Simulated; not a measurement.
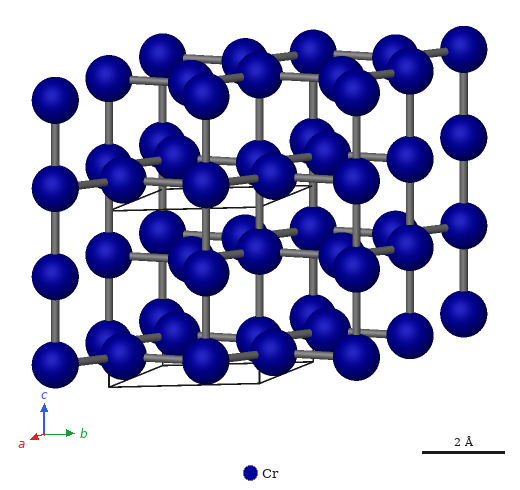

Starting structure of solid Cr (built on the graphite_194 type) (coarse preliminary run). Style: ball-and-stick. Shown: the cell of the calculation, repeated 2 × 2 × 2 with one cell outlined, slightly off an axis.

Case: graphite type (P6_3/mmc, No. 194).

Level of theory: DFT r2SCAN, scalar-relativistic, plane waves, PAW.

Input
```yaml
crystal:
  lattice:
    - [3.763406481, 0.0, 0.0]
    - [-1.8817032405, 3.2592056173, 0.0]
    - [0.0, 0.0, 4.4007847939]
  atoms:
    - { symbol: Cr, position: [0.0, 0.0, 0.25] }
    - { symbol: Cr, position: [0.0, 0.0, 0.75] }
    - { symbol: Cr, position: [0.3333333333, 0.6666666667, 0.75] }
    - { symbol: Cr, position: [0.6666666667, 0.3333333333, 0.25] }
basis:
  ecutwfc: 500
kpoints:
  mp_grid: { grid: [6, 6, 4] }
hamiltonian:
  xc: r2scan
scf:
  occupations: { method: gaussian, width: 0.1 }
  lower_state_search: "off"
output:
  forces: true
  stress: true
  eigenvalues: true
relax:
  adjacent_minimum: "off"
  f_tol: 0.04
  max_steps: 70
  cell: { stress_tol: 0.4 }
```

What does the optimiser find from here?

Answer. The atoms keep their places relative to the cell (all moves are under 0.005 Å). The drawn cell changes at constant volume: a = b 3.763 → 3.782 Å (+0.5 %), c 4.401 → 4.358 Å (−1.0 %). Some distances before and after: Cr1–Cr2 2.200 → 2.179 Å, Cr1–Cr4 2.173 → 2.183 Å. The space group stays P6_3/mmc (No. 194). Over 2 accepted moves (3 points after the start) the energy falls by 1.5 meV per atom. All forces vanish by symmetry, so only the cell relaxes. The pressure goes from −0.17 to −0.21 GPa. At 1 point the geometry stayed and the basis and grid were re-selected for the new cell (energy shift of less than 0.05 meV per atom at most each time).

The structure at the end:

```
Cr
1.0
     3.78177    0.00000    0.00000
    -1.89089    3.27511    0.00000
     0.00000    0.00000    4.35755
Cr
4
Direct
  0.00000 0.00000 0.25000
  0.00000 0.00000 0.75000
  0.33333 0.66667 0.75000
  0.66667 0.33333 0.25000
```

The end point in the same view:

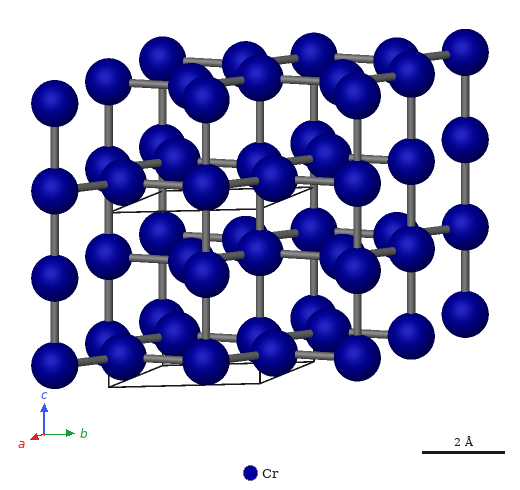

Time and hardware: the r2SCAN cell relaxation behind this (4 atoms in its input) took 26 s of wall time on one thread (processor not recorded). The program was a development build.
